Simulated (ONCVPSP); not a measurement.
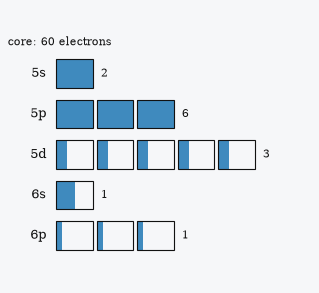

The valence shells of the reference configuration: a box for each of the 2l + 1 orbitals, shaded by the share of the shell that is filled, with the electron count at the right.

Run report: Ta, pseudopotential generation (part 1 of 2)

- system: tantalum (Ta, Z = 73), core [Kr] 4d10 4f14, reference valence 5s2 5p6 5d3 6s1 6p1, valence charge 13.
- method: ONCV potential, PBE, fully relativistic, made with ONCVPSP 4.0.1

Input:
```
# ATOM AND REFERENCE CONFIGURATION
# atsym  z   nc   nv     iexc    psfile
  Ta 73.00   10    5        4      upf
#
#   n    l    f
    1    0    2.00
    2    0    2.00
    2    1    6.00
    3    0    2.00
    3    1    6.00
    3    2   10.00
    4    0    2.00
    4    1    6.00
    4    2   10.00
    4    3   14.00
    5    0    2.00
    5    1    6.00
    5    2    3.00
    6    0    1.00
    6    1    1.00
#
# PSEUDOPOTENTIAL AND OPTIMIZATION
# lmax
    2
#
#   l,   rc,      ep,       ncon, nbas, qcut
    0    2.05    0.00    4    9    5.00
    1    2.40    0.00    4    7    6.30
    2    1.90    0.00    4    7    5.90
#
# LOCAL POTENTIAL
# lloc, lpopt,  rc(5),   dvloc0
    4    3    1.35    0.00
#
# VANDERBILT-KLEINMAN-BYLANDER PROJECTORs
# l, nproj, debl
    0    3    0.70
    1    3    0.40
    2    2    1.00
#
# MODEL CORE CHARGE
# icmod, fcfact, rcfact
    1    0.35    0.00
#
# LOG DERIVATIVE ANALYSIS
# epsh1, epsh2, depsh
   -4.00    5.00    0.02
#
# OUTPUT GRID
# rlmax, drl
    6.00    0.01
#
# TEST CONFIGURATIONS
# ncnf
    4
# nvcnf
#   n    l    f
    5
    5    0    2.00
    5    1    6.00
    5    2    3.00
    6    0    2.00
    6    1    0.00
#
    5
    5    0    2.00
    5    1    6.00
    5    2    3.00
    6    0    1.00
    6    1    0.00
#
    5
    5    0    2.00
    5    1    6.00
    5    2    3.00
    6    0    0.00
    6    1    0.00
#
    5
    5    0    2.00
    5    1    6.00
    5    2    3.00
    6    0    0.00
    6    1    2.00
#
```

Run as:
```bash
oncvpspr.x < Ta.dat > Ta.out
```

Output (extracts):
```
ONCVPSP  (Optimized Norm-Conservinng Vanderbilt PSeudopotential)
relativistic version 4.0.1

#   n    l    f        energy (Ha)
    1    0    2.00    -2.4725319D+03
    2    0    2.00    -4.2456137D+02
    2    1    6.00    -3.5902250D+02    -4.0570592D+02
    3    0    2.00    -9.7295934D+01
    3    1    6.00    -7.8876604D+01    -8.8926911D+01
    3    2   10.00    -6.2578754D+01    -6.4767491D+01
    4    0    2.00    -1.9880371D+01
    4    1    6.00    -1.4117884D+01    -1.6431778D+01
    4    2   10.00    -8.0320815D+00    -8.4570926D+00
    4    3   14.00    -9.2813658D-01    -1.0009670D+00
    5    0    2.00    -2.7319310D+00
    5    1    6.00    -1.4127272D+00    -1.7343451D+00
    5    2    3.00    -1.7040257D-01    -1.9293032D-01
    6    0    1.00    -2.3510252D-01
    6    1    1.00    -7.2087465D-02    -9.0392849D-02

Reference configufation results
  iterations    35
  all-electron total energy (Ha)   -1.56257433D+04

Begin loop to  construct optimized pseudo wave functions
and semi-local pseudopoentials for all angular momenta

   Wellstate for l =  0  n =  7 kap= -1
     eigenvalue =   0.4649
     asymptotic potential =   0.9649
     half-point radius =  5.3832

Calculating optimized projector #   1

 for l=   0

    Fraction of norm inside rc  0.983673
    Optimizing pswf for qcut=   5.00 a_B^-1,  ecut=  12.51 Ha
    Residual kinetic energy error=  2.12D-05 Ha

    Energy error per electron        Cutoff
         Ha          eV             Ha
         0.01000     0.27211        4.56
         0.00100     0.02721        5.93
         0.00010     0.00272        9.73
         0.00001     0.00027       26.37

Calculating optimized projector #   2

 for l=   0

    Fraction of norm inside rc  0.121290
    Optimizing pswf for qcut=   5.00 a_B^-1,  ecut=  12.51 Ha
    Residual kinetic energy error=  9.31D-05 Ha

    Energy error per electron        Cutoff
         Ha          eV             Ha
         0.01000     0.27211        3.80
         0.00100     0.02721        6.49
         0.00010     0.00272       12.38
         0.00001     0.00027       53.21

Calculating optimized projector #   3

 for l=   0

    Fraction of norm inside rc  0.116650
    Optimizing pswf for qcut=   5.00 a_B^-1,  ecut=  12.51 Ha
    Residual kinetic energy error=  1.56D-04 Ha

    Energy error per electron        Cutoff
         Ha          eV             Ha
         0.01000     0.27211        4.08
         0.00100     0.02721        9.14
         0.00010     0.00272       13.56
         0.00001     0.00027       33.70

   Wellstate for l =  1  n =  7 kap= -2
     eigenvalue =   0.3279
     asymptotic potential =   0.8279
     half-point radius =  8.0286

Calculating optimized projector #   1

 for l=   1

    Fraction of norm inside rc  0.973492
    Optimizing pswf for qcut=   6.30 a_B^-1,  ecut=  19.87 Ha
    Residual kinetic energy error=  1.72D-08 Ha

    Energy error per electron        Cutoff
         Ha          eV             Ha
         0.01000     0.27211        8.42
         0.00100     0.02721       11.05
         0.00010     0.00272       13.39
         0.00001     0.00027       15.37

Calculating optimized projector #   2

 for l=   1

    Fraction of norm inside rc  0.054016
    Optimizing pswf for qcut=   6.30 a_B^-1,  ecut=  19.87 Ha
    Residual kinetic energy error=  2.12D-08 Ha

    Energy error per electron        Cutoff
         Ha          eV             Ha
         0.01000     0.27211        5.34
         0.00100     0.02721        8.14
         0.00010     0.00272       10.44
         0.00001     0.00027       12.36

Calculating optimized projector #   3

 for l=   1

    Fraction of norm inside rc  0.087225
    Optimizing pswf for qcut=   6.30 a_B^-1,  ecut=  19.87 Ha
    Residual kinetic energy error=  7.05D-08 Ha

    Energy error per electron        Cutoff
         Ha          eV             Ha
         0.01000     0.27211        6.07
         0.00100     0.02721        8.62
         0.00010     0.00272       10.72
         0.00001     0.00027       12.50

   Wellstate for l =  1  n =  7 kap=  1
     eigenvalue =   0.3096

Calculating optimized projector #   1

 for l=   1

    Fraction of norm inside rc  0.986560
    Optimizing pswf for qcut=   6.30 a_B^-1,  ecut=  19.87 Ha
    Residual kinetic energy error=  5.19D-08 Ha

    Energy error per electron        Cutoff
         Ha          eV             Ha
         0.01000     0.27211        9.61
         0.00100     0.02721       12.38
         0.00010     0.00272       14.65
         0.00001     0.00027       16.40

Calculating optimized projector #   2

 for l=   1

    Fraction of norm inside rc  0.083925
    Optimizing pswf for qcut=   6.30 a_B^-1,  ecut=  19.87 Ha
    Residual kinetic energy error=  6.91D-09 Ha

    Energy error per electron        Cutoff
         Ha          eV             Ha
         0.01000     0.27211        6.55
         0.00100     0.02721        9.70
         0.00010     0.00272       12.36
         0.00001     0.00027       14.52

Calculating optimized projector #   3

 for l=   1

    Fraction of norm inside rc  0.105316
    Optimizing pswf for qcut=   6.30 a_B^-1,  ecut=  19.87 Ha
    Residual kinetic energy error=  1.93D-08 Ha

    Energy error per electron        Cutoff
         Ha          eV             Ha
         0.01000     0.27211        7.04
         0.00100     0.02721       10.14
         0.00010     0.00272       12.66
         0.00001     0.00027       14.70

   Wellstate for l =  2  n =  6 kap= -3
     eigenvalue =   0.8296
     asymptotic potential =   1.3296
     half-point radius =  3.7736

Calculating optimized projector #   1

 for l=   2

    Fraction of norm inside rc  0.454859
    Optimizing pswf for qcut=   5.90 a_B^-1,  ecut=  17.40 Ha
    Residual kinetic energy error=  1.88D-05 Ha

    Energy error per electron        Cutoff
         Ha          eV             Ha
         0.01000     0.27211        9.56
         0.00100     0.02721       12.89
         0.00010     0.00272       15.65
         0.00001     0.00027       19.36

Calculating optimized projector #   2

 for l=   2

    Fraction of norm inside rc  0.200099
    Optimizing pswf for qcut=   5.90 a_B^-1,  ecut=  17.40 Ha
    Residual kinetic energy error=  2.54D-05 Ha

    Energy error per electron        Cutoff
         Ha          eV             Ha
         0.01000     0.27211       10.18
         0.00100     0.02721       13.36
         0.00010     0.00272       16.02
         0.00001     0.00027       19.32

   Wellstate for l =  2  n =  6 kap=  2
     eigenvalue =   0.8071

Calculating optimized projector #   1

 for l=   2

    Fraction of norm inside rc  0.491793
    Optimizing pswf for qcut=   5.90 a_B^-1,  ecut=  17.40 Ha
    Residual kinetic energy error=  3.76D-05 Ha

    Energy error per electron        Cutoff
         Ha          eV             Ha
         0.01000     0.27211       10.17
         0.00100     0.02721       13.45
         0.00010     0.00272       16.33
         0.00001     0.00027       25.60

Calculating optimized projector #   2

 for l=   2

    Fraction of norm inside rc  0.195873
    Optimizing pswf for qcut=   5.90 a_B^-1,  ecut=  17.40 Ha
    Residual kinetic energy error=  4.74D-05 Ha

    Energy error per electron        Cutoff
         Ha          eV             Ha
         0.01000     0.27211       10.57
         0.00100     0.02721       13.86
         0.00010     0.00272       16.58
         0.00001     0.00027       22.12

Construct Vanderbilt / Kleinmman-Bylander projectors

B matrix Hermiticity error, ll=  0  kap= -1
   1   2    3.1369D-04
   1   3   -3.8368D-04
   2   3    3.1155D-05

  Orthonormal projector coefficients  1.1754E+01  4.2257E+00  1.1473E+00

B matrix Hermiticity error, ll=  1  kap= -2
   1   2    8.7427D-05
   1   3   -1.3564D-04
   2   3    8.3976D-06

  Orthonormal projector coefficients  4.8126E+00  1.2432E+00  1.1441E-01

B matrix Hermiticity error, ll=  1  kap=  1
   1   2    1.2810D-04
   1   3   -1.7266D-04
   2   3    9.6237D-06

  Orthonormal projector coefficients  4.0026E+00  9.2655E-01  4.6437E-02

B matrix Hermiticity error, ll=  2  kap= -3
   1   2    9.6718D-05

  Orthonormal projector coefficients  2.5576E+00  3.8560E-01

B matrix Hermiticity error, ll=  2  kap=  2
   1   2    1.0181D-04

  Orthonormal projector coefficients  2.4431E+00  3.8188E-01

 Orthonormal scalar projector coefficients, l =  1
  4.5355E+00  1.1379E+00  9.1447E-02  6.0190E-03  1.0758E-03  6.4982E-06

 Orthonormal spin-orbit projector coefficients, l =  1
  6.3481E-01  2.2322E-01 -1.0213E-01  4.4640E-02 -3.9956E-03 -6.1548E-05

 Orthonormal scalar projector coefficients, l =  2
  2.5100E+00  3.8418E-01  1.6573E-03  1.4714E-04

 Orthonormal spin-orbit projector coefficients, l =  2
  7.7632E-02 -4.4983E-02  1.6476E-02 -1.8164E-03

Model core correction analysis
  based on d2Exc/dn_idn_j

d2excae - all-electron derivatives

   -2.365352D-02   -2.011263D-02   -7.896484D-03   -1.385336D-03
   -6.907439D-04
   -2.011945D-02   -1.968438D-02   -1.042185D-02   -1.765709D-03
   -5.679772D-04
   -7.986659D-03   -1.066803D-02   -1.047875D-02   -3.292451D-03
   -4.271661D-04
   -1.528547D-03   -2.221697D-03   -4.154634D-03   -2.533164D-03
   -3.450652D-04
   -7.473625D-04   -7.612232D-04   -9.405484D-04   -6.193184D-04
   -1.089515D-04

d2excps - pseudofunction derivatives with no core correction

   -5.331729D-02   -3.479258D-02   -1.150447D-02   -3.848313D-03
   -1.402735D-03
   -3.480450D-02   -3.249962D-02   -1.570344D-02   -2.873099D-03
   -1.008214D-03
   -1.165428D-02   -1.611249D-02   -1.537551D-02   -4.456634D-03
   -4.951767D-04
   -4.087788D-03   -3.630263D-03   -5.888325D-03   -3.632397D-03
   -4.220752D-04
   -1.496881D-03   -1.329255D-03   -1.347990D-03   -8.776637D-04
   -1.469157D-04

rms 2nd derivative error    8.016312E-03

Polynomial model core charge

d2excps - pseudofunction derivatives with core correction

   -2.661848D-02   -2.192394D-02   -9.135796D-03   -1.770129D-03
   -7.320096D-04
   -2.193421D-02   -2.373521D-02   -1.351741D-02   -2.074442D-03
   -6.181742D-04
   -9.273737D-03   -1.389436D-02   -1.420126D-02   -4.192146D-03
   -4.433390D-04
   -1.989243D-03   -2.772282D-03   -5.511466D-03   -3.269885D-03
   -3.675441D-04
   -8.186874D-04   -9.140548D-04   -1.229355D-03   -7.875138D-04
   -1.203596D-04

rms 2nd derivative error    1.707780E-03

Pseudoatom total energy  -59.314382

Diagnostic tests using Vanderbilt-Kleinman-Bylander pseudopotentials
  relativistic with J = L +/- 1/2 projectors

   l  kap   rcore       rmatch      e in        delta e    norm test   slope test

   0  -1   2.0520621   2.1143672  -2.7319310   0.0000019   1.0002064   1.0001878
   0  -1   2.0520621   2.1143672  -0.2351025   0.0000013   1.0000291   1.0000231
   0  -1   2.0520621   2.1143672   0.4648975   0.0000102   1.0001720   1.0001720

   1  -2   2.4117705   2.4849971  -1.4127272   0.0000009   1.0001396   1.0001355
   1   1   2.4117705   2.4849971  -1.7343451   0.0000019   1.0001656   1.0001548
   1  -2   2.4117705   2.4849971  -0.0720875   0.0000006   1.0000179   1.0000134
   1   1   2.4117705   2.4849971  -0.0903928   0.0000022   1.0000254   1.0000205
   1  -2   2.4117705   2.4849971   0.3279125   0.0000067   1.0001329   1.0001329
   1   1   2.4117705   2.4849971   0.3038330   0.0000069   1.0001182   1.0001182

   2  -3   1.9099181   1.9679073  -0.1704026  -0.0000016   1.0000536   1.0000861
   2   2   1.9099181   1.9679073  -0.1929303   0.0000070   1.0000631   1.0000466
   2  -3   1.9099181   1.9679073   0.8295974   0.0000037   1.0002156   1.0002156
   2   2   1.9099181   1.9679073   0.8122613   0.0000045   1.0002207   1.0002207

Diagnostic tests using Vanderbilt-Kleinman-Bylander pseudopotentials
  relativistic with scalar and spin-orbit non-local projectors

   l  kap   rcore       rmatch      e in        delta e    norm test   slope test

   0  -1   2.0520621   2.1143672  -2.7319310   0.0000019   1.0002064   1.0001878
   0  -1   2.0520621   2.1143672  -0.2351025   0.0000013   1.0000291   1.0000231
   0  -1   2.0520621   2.1143672   0.4648975   0.0000102   1.0001720   1.0001720

   1  -2   2.4117705   2.4849971  -1.4127272  -0.0000023   1.0001431   1.0001375
   1   1   2.4117705   2.4849971  -1.7343451  -0.0000066   1.0001450   1.0001311
   1  -2   2.4117705   2.4849971  -0.0720875   0.0000008   1.0000213   1.0000124
   1   1   2.4117705   2.4849971  -0.0903928  -0.0000008   0.9999978   1.0000468
   1  -2   2.4117705   2.4849971   0.3279125   0.0000079   1.0001369   1.0001369
   1   1   2.4117705   2.4849971   0.3038330  -0.0000313   1.0001263   1.0001263

   2  -3   1.9099181   1.9679073  -0.1704026  -0.0001381   0.9999666   0.9988240
   2   2   1.9099181   1.9679073  -0.1929303  -0.0001397   0.9999984   0.9990040
   2  -3   1.9099181   1.9679073   0.8295974  -0.0002742   1.0001849   1.0001849
   2   2   1.9099181   1.9679073   0.8122613  -0.0002631   1.0001830   1.0001830

Ghost test for J = L + 1/2

 Testing for bound ghosts
   n   l    E NL Schr. Eq   E Basis Diag.   E Cutoff

   1   0       -2.731929       -2.731929    107.02
   2   0       -0.235101       -0.219402    107.02

   2   1       -1.412726       -1.412726     52.58
   3   1       -0.072087       -0.041103     52.58

   3   2       -0.170404       -0.163843     70.60

 Testing for highly-localized positive-energy ghosts
       l    <radius>/rc     E Basis Diag.   E Cutoff

       0        0.887739        9.376743    107.02  WARNING - GHOST(+)

Ghost test for J = L - 1/2

 Testing for bound ghosts
   n   l    E NL Schr. Eq   E Basis Diag.   E Cutoff

   1   0       -2.731929       -2.731929    107.02
   2   0       -0.235101       -0.219402    107.02

   2   1       -1.734343       -1.734343     52.58
   3   1       -0.090391       -0.068532     52.58

   3   2       -0.192923       -0.187797     70.60

 Testing for highly-localized positive-energy ghosts
       l    <radius>/rc     E Basis Diag.   E Cutoff

       0        0.887739        9.376743    107.02  WARNING - GHOST(+)

Test configuration 0

   n   l kap    f        eae           eps        diff
   1   0  -1  2.0000-2472.53189916
   2   0  -1  2.0000 -424.56136504
   2   1  -2  4.0000 -359.02250232
   2   1   1  2.0000 -405.70591969
   3   0  -1  2.0000  -97.29593397
   3   1  -2  4.0000  -78.87660363
   3   1   1  2.0000  -88.92691082
   3   2  -3  6.0000  -62.57875430
   3   2   2  4.0000  -64.76749077
   4   0  -1  2.0000  -19.88037064
   4   1  -2  4.0000  -14.11788429
   4   1   1  2.0000  -16.43177753
   4   2  -3  6.0000   -8.03208154
   4   2   2  4.0000   -8.45709260
   4   3  -4  8.0000   -0.92813658
   4   3   3  6.0000   -1.00096705
   5   0  -1  2.0000   -2.73193103   -2.73192910    1.93E-06
   5   1  -2  4.0000   -1.41272724   -1.41272637    8.61E-07
   5   1   1  2.0000   -1.73434514   -1.73434322    1.92E-06
   5   2  -3  1.8000   -0.17040257   -0.17040413   -1.56E-06
   5   2   2  1.2000   -0.19293032   -0.19292336    6.96E-06
   6   0  -1  1.0000   -0.23510252   -0.23510118    1.34E-06
   6   1  -2  0.6667   -0.07208747   -0.07208689    5.78E-07
   6   1   1  0.3333   -0.09039285   -0.09039065    2.20E-06

    Total energies and differences
      AE_ref= -1.56257433E+04  AE_tst= -1.56257433E+04  dif=  0.00E+00
      PS_ref= -5.93143823E+01  PS_tst= -5.93143823E+01  dif= -2.84E-14
      PSP excitation error=  2.84E-14

Test configuration 1

   n   l kap    f        eae           eps        diff
   1   0  -1  2.0000-2472.47578753
   2   0  -1  2.0000 -424.50630433
   2   1  -2  4.0000 -358.96746263
   2   1   1  2.0000 -405.65082697
   3   0  -1  2.0000  -97.24075466
   3   1  -2  4.0000  -78.82142750
   3   1   1  2.0000  -88.87173673
   3   2  -3  6.0000  -62.52363264
   3   2   2  4.0000  -64.71237436
   4   0  -1  2.0000  -19.82509818
   4   1  -2  4.0000  -14.06264289
   4   1   1  2.0000  -16.37651928
   4   2  -3  6.0000   -7.97691030
   4   2   2  4.0000   -8.40191096
   4   3  -4  8.0000   -0.87301315
   4   3   3  6.0000   -0.94583964
   5   0  -1  2.0000   -2.67662256   -2.67491260    1.71E-03
   5   1  -2  4.0000   -1.35746156   -1.35718922    2.72E-04
   5   1   1  2.0000   -1.67898225   -1.67844976    5.32E-04
   5   2  -3  1.8000   -0.12375282   -0.12386487   -1.12E-04
   5   2   2  1.2000   -0.14521958   -0.14531851   -9.89E-05
   6   0  -1  2.0000   -0.20013872   -0.20001473    1.24E-04
   6   1  -2  0.0000   -0.04702816   -0.04702816    0.00E+00
   6   1   1  0.0000   -0.06301944   -0.06301944    0.00E+00

    Total energies and differences
      AE_ref= -1.56257433E+04  AE_tst= -1.56258956E+04  dif= -1.52E-01
      PS_ref= -5.93143823E+01  PS_tst= -5.94666765E+01  dif= -1.52E-01
      PSP excitation error= -6.59E-05

Test configuration 2

   n   l kap    f        eae           eps        diff
   1   0  -1  2.0000-2472.74249444
   2   0  -1  2.0000 -424.77094857
   2   1  -2  4.0000 -359.23213905
   2   1   1  2.0000 -405.91564090
   3   0  -1  2.0000  -97.50543379
   3   1  -2  4.0000  -79.08610922
   3   1   1  2.0000  -89.13642302
   3   2  -3  6.0000  -62.78820568
   3   2   2  4.0000  -64.97694204
   4   0  -1  2.0000  -20.08982065
   4   1  -2  4.0000  -14.32731156
   4   1   1  2.0000  -16.64122298
   4   2  -3  6.0000   -8.24145360
   4   2   2  4.0000   -8.66647511
   4   3  -4  8.0000   -1.13745071
   4   3   3  6.0000   -1.21028104
   5   0  -1  2.0000   -2.94109666   -2.94150063   -4.04E-04
   5   1  -2  4.0000   -1.62272747   -1.62279611   -6.86E-05
   5   1   1  2.0000   -1.94395535   -1.94408478   -1.29E-04
   5   2  -3  1.8000   -0.37607672   -0.37603639    4.03E-05
   5   2   2  1.2000   -0.39956163   -0.39951386    4.78E-05
   6   0  -1  1.0000   -0.42699195   -0.42702775   -3.58E-05
   6   1  -2  0.0000   -0.23591729   -0.23591729    0.00E+00
   6   1   1  0.0000   -0.26203096   -0.26203096    0.00E+00

    Total energies and differences
      AE_ref= -1.56257433E+04  AE_tst= -1.56255843E+04  dif=  1.59E-01
      PS_ref= -5.93143823E+01  PS_tst= -5.91553969E+01  dif=  1.59E-01
      PSP excitation error= -4.48E-06

Test configuration 3

   n   l kap    f        eae           eps        diff
   1   0  -1  2.0000-2473.05302545
   2   0  -1  2.0000 -425.07869424
   2   1  -2  4.0000 -359.53993809
   2   1   1  2.0000 -406.22363903
   3   0  -1  2.0000  -97.81279430
   3   1  -2  4.0000  -79.39346974
   3   1   1  2.0000  -89.44381489
   3   2  -3  6.0000  -63.09548357
   3   2   2  4.0000  -65.28422450
   4   0  -1  2.0000  -20.39724783
   4   1  -2  4.0000  -14.63470726
   4   1   1  2.0000  -16.94863456
   4   2  -3  6.0000   -8.54871382
   4   2   2  4.0000   -8.97375381
   4   3  -4  8.0000   -1.44441393
   4   3   3  6.0000   -1.51726637
   5   0  -1  2.0000   -3.24759071   -3.25170777   -4.12E-03
   5   1  -2  4.0000   -1.92845067   -1.92958247   -1.13E-03
   5   1   1  2.0000   -2.25020058   -2.25186208   -1.66E-03
   5   2  -3  1.8000   -0.66244581   -0.66244253    3.28E-06
   5   2   2  1.2000   -0.68817627   -0.68819454   -1.83E-05
   6   0  -1  0.0000   -0.67714867   -0.67714867    0.00E+00
   6   1  -2  0.0000   -0.45090751   -0.45090751    0.00E+00
   6   1   1  0.0000   -0.48664989   -0.48664989    0.00E+00

    Total energies and differences
      AE_ref= -1.56257433E+04  AE_tst= -1.56250340E+04  dif=  7.09E-01
      PS_ref= -5.93143823E+01  PS_tst= -5.86048965E+01  dif=  7.09E-01
      PSP excitation error= -2.37E-04

Test configuration 4

   n   l kap    f        eae           eps        diff
   1   0  -1  2.0000-2472.58359900
   2   0  -1  2.0000 -424.61204099
   2   1  -2  4.0000 -359.07314867
   2   1   1  2.0000 -405.75661438
   3   0  -1  2.0000  -97.34671409
   3   1  -2  4.0000  -78.92737924
   3   1   1  2.0000  -88.97768531
   3   2  -3  6.0000  -62.62948257
   3   2   2  4.0000  -64.81821426
   4   0  -1  2.0000  -19.93126966
   4   1  -2  4.0000  -14.16875786
   4   1   1  2.0000  -16.48266275
   4   2  -3  6.0000   -8.08289000
   4   2   2  4.0000   -8.50790966
   4   3  -4  8.0000   -0.97888516
   4   3   3  6.0000   -1.05172165
   5   0  -1  2.0000   -2.78284435   -2.78478982   -1.95E-03
   5   1  -2  4.0000   -1.46328472   -1.46367100   -3.86E-04
   5   1   1  2.0000   -1.78515723   -1.78582174   -6.65E-04
   5   2  -3  1.8000   -0.21194749   -0.21187736    7.01E-05
   5   2   2  1.2000   -0.23547381   -0.23540444    6.94E-05
   6   0  -1  0.0000   -0.26453140   -0.26453140    0.00E+00
   6   1  -2  1.3333   -0.09314542   -0.09315773   -1.23E-05
   6   1   1  0.6667   -0.11353153   -0.11355998   -2.85E-05

    Total energies and differences
      AE_ref= -1.56257433E+04  AE_tst= -1.56255824E+04  dif=  1.61E-01
      PS_ref= -5.93143823E+01  PS_tst= -5.91534432E+01  dif=  1.61E-01
      PSP excitation error= -7.76E-05
```

(Continued in part 2.) Outcome of the run: generated.

Time and hardware: the ONCVPSP run behind this took 10 s of wall time on one thread (processor not recorded).
